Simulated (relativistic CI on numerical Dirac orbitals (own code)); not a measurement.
# Run report: Bk³⁺, relativistic CI calculation

Bk³⁺. Computed at this level: Dirac-Coulomb-Breit CI, KLI orbitals optimised for each configuration, model QED (radiative potential, 1s self-energy scaled to tabulated hydrogen-like ionisation energies), valence Slater integrals scaled by 0.8, one configuration in a parametric crystal field (relativistic CI on numerical Dirac orbitals, in-house).

### Summary

```
       quantity                      value
        outcome                  converged
levels computed                       2255
       hardware  1 CPU thread, shared host
       CPU time                       13 s
```

### The input
```
atom Bk  Z=97  charge=3  electrons=94
nucleus A=247  rms_radius_fm=5.8153
hamiltonian dirac-coulomb  breit=on  qed=on  c_scale=1
orbitals kli  potential=per-configuration
slater_scale 0.8
correlation none
mixing on
configurations
  [Rn] 5f8
end
crystal_field D4h B20=5830 B40=2350 B44=550 B60=-940 B64=160
```

The program writes its results to a structured record and prints no log; tables and figures of this report are taken from that record.

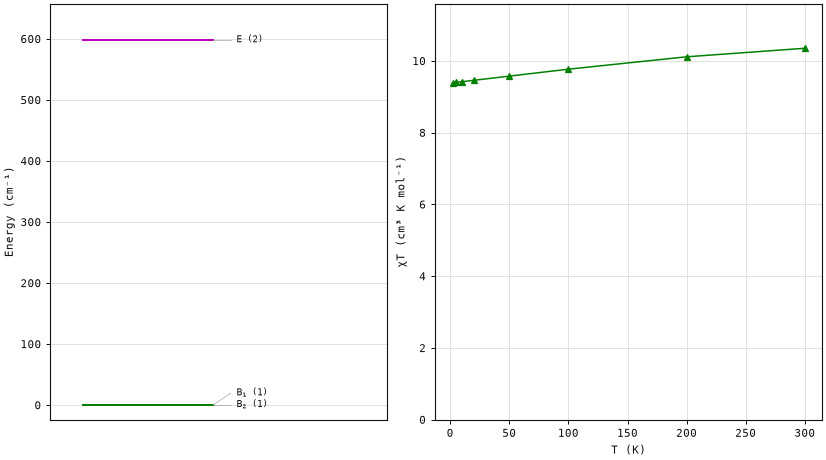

Fig. 1: Bk³⁺ (5f⁸) in a field of D4h symmetry with B20 = 5,830, B40 = 2,350, B44 = 550, B60 = −940, B64 = 160 cm⁻¹ (Wybourne parameters). Labels give the double-group representation and, in brackets, the degeneracy; the lowest 3 of 2255 levels are drawn. One open-shell configuration in a parametric field without covalency; powder susceptibility by Van Vleck's formula. The ground level is B₂, a singlet, with total spin S = 2.72 and J = 6.00 (from expectation values). The next level lies at 0.0022 cm⁻¹ (B₁). The field lowers the ground state by 1,740 cm⁻¹ against the free ion. χT is 9.39 cm³ K mol⁻¹ at 2 K, 9.57 at 50 K and 10.3 at 300 K, an effective moment of 9.10 μB at room temperature.
